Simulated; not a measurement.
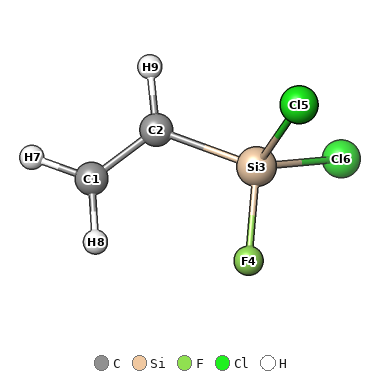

The system is C₂H₃Cl₂FSi, SMILES C=C[Si](F)(Cl)Cl; the picture shows the reference structure. 
- First axis: dihedral C1–C2–Si3–F4. Second axis: dihedral H7–C1–C2–Si3.
- Nothing is relaxed (all other coordinates rigid).
- The scan uses a 10 × 10 grid; 54 points were computed and 46 follow by symmetry.
- Points are written as (first, second).
- Energies are in eV, from the relaxed molecule at the same level.
- The dihedral twists a double bond; near 90° a spin-restricted reference is unreliable.
- These are results of RKS BHLYP-D4/def2-SVP, not measurements.

Its coordinates:

```xyz
9

C     1.2006   -0.9024    0.5435
C     0.5268    0.2441    0.5098
Si   -0.9487    0.4529   -0.5544
F    -1.2056   -0.9182   -1.3436
Cl   -0.6943    1.9253   -1.9430
Cl   -2.6272    0.8650    0.5289
H     2.0772   -1.0331    1.1727
H     0.9035   -1.7580   -0.0571
H     0.8562    1.0781    1.1263
```

Range: dihedral C1–C2–Si3–F4 from −180 to 144°; dihedral H7–C1–C2–Si3 from −180 to 144°.

Question: Predict the map.

Answer: The lowest grid point is at (0°, −180°), 0.00 eV from the relaxed molecule at the same level. The same energy is found at (0°, 0°). Some other grid points that lie below all their computed neighbours, which need not make them true minima: (−108°, 0°) (0.008 eV higher); (108°, 0°) (0.008 eV higher). The highest grid point, (−72°, −108°), lies 2.79 eV above the lowest.

```csv
"dihedral H7–C1–C2–Si3 ↓, dihedral C1–C2–Si3–F4 →",−180,−144,−108,−72,−36,0,36,72,108,144
144,0.74,0.75,0.66,0.69,0.75,0.70,0.72,0.80,0.75,0.69
108,2.70,2.74,2.64,2.62,2.71,2.69,2.69,2.79,2.77,2.67
72,2.70,2.67,2.77,2.79,2.69,2.69,2.71,2.62,2.64,2.74
36,0.74,0.69,0.75,0.80,0.72,0.70,0.75,0.69,0.66,0.75
0,0.08,0.03,0.01,0.08,0.06,0.00,0.06,0.08,0.01,0.03
−36,0.74,0.75,0.66,0.69,0.75,0.70,0.72,0.80,0.75,0.69
−72,2.70,2.74,2.64,2.62,2.71,2.69,2.69,2.79,2.77,2.67
−108,2.70,2.67,2.77,2.79,2.69,2.69,2.71,2.62,2.64,2.74
−144,0.74,0.69,0.75,0.80,0.72,0.70,0.75,0.69,0.66,0.75
−180,0.08,0.03,0.01,0.08,0.06,0.00,0.06,0.08,0.01,0.03
```

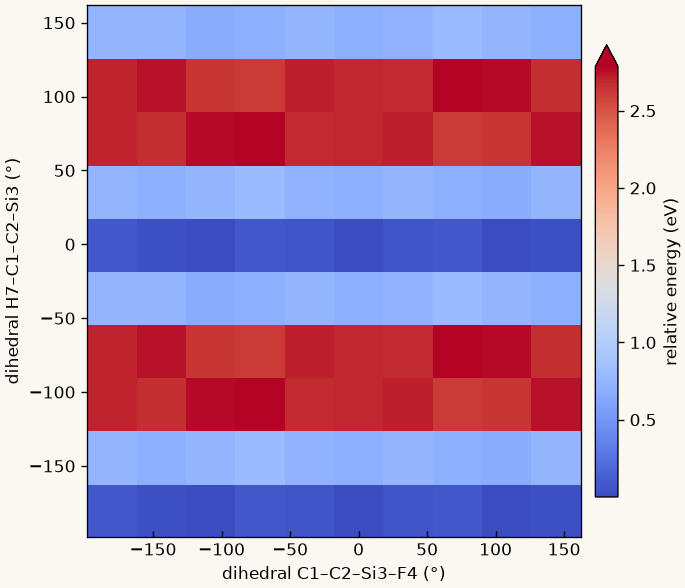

Drawn: one coloured cell a grid point, one colour for all values above the top of the scale.

Time for the 54 points that were run: 6.3 min on 1 thread of Arm Neoverse V2, on a shared host.
